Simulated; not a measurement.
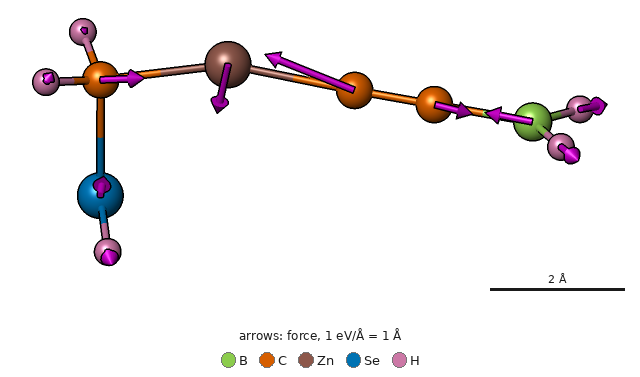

Starting geometry of C$_{3}$H$_{5}$BSeZn with the computed forces as purple arrows. The picture is a ball-and-stick view, seen at a tilt.

The start comes from GFN2-xTB.

All numbers below come from RKS PBE0-D4/def2-TZVP.

Input file:
```yaml
crystal:
  periodic: [false, false, false]
  atoms:
    - {symbol: B, position_ang: [-2.422460, -2.171010, 1.908100]}
    - {symbol: C, position_ang: [-1.622500, -1.119290, 1.199260]}
    - {symbol: C, position_ang: [-0.961630, -0.266370, 0.636060]}
    - {symbol: Zn, position_ang: [0.071000, 1.129520, -0.237920]}
    - {symbol: C, position_ang: [1.643240, 1.997120, -1.172430]}
    - {symbol: Se, position_ang: [2.911230, 0.522100, -1.504930]}
    - {symbol: H, position_ang: [-3.360000, -2.634600, 1.383790]}
    - {symbol: H, position_ang: [-2.103500, -2.504790, 2.983170]}
    - {symbol: H, position_ang: [1.496060, 2.504540, -2.122580]}
    - {symbol: H, position_ang: [2.201540, 2.668130, -0.518920]}
    - {symbol: H, position_ang: [2.147030, -0.125370, -2.553610]}
basis:
  gaussian: {orbitals: def2-TZVP}
hamiltonian: {xc: pbe0, dispersion: d4}
relax: {f_tol: 0.005, max_steps: 150}
```

Run as
```bash
dft run in.yaml --threads 2 --pin off --events-out ev --progress --plain --max-ram 32768MiB --backend cuda --devices 0, --max-vram 18GiB
```

### What follows when this structure is relaxed?

It isn't relaxed: the largest force vector, on C3, is 1.46 eV/Å. The final displacements have little in common with the starting forces (cosine between the two patterns 0.18). The energy falls by 4.83 kcal/mol in 21 accepted moves (23 points after the start). Largest force component: 1.2 eV/Å at the start, 0.0045 eV/Å at the end. The line search rejected the trial steps at points 10, 17 of the run, counted from 0. Se6 moves most after the best rigid fit: 0.44 Å. By element the largest moves are Se 0.44 Å, Zn 0.44 Å, H 0.41 Å, C 0.21 Å, B 0.10 Å. Some distances before and after: Zn4–C5 2.024 → 1.929 Å, C3–Zn4 1.944 → 1.881 Å, B1–H7 1.170 → 1.195 Å, Se6–H11 1.450 → 1.470 Å. Among the angles between lasting bonds that change: C3–Zn4–C5 158.1° → 176.9°, Se6–C5–H9 106.8° → 109.6°, Zn4–C5–H9 119.9° → 117.2°. The run took about 40 s of wall time on a shared GPU.

Hardware: one NVIDIA H100 GPU, with 2 threads of AMD EPYC 7R13. The host and GPU were shared with other jobs. The program was a development build.
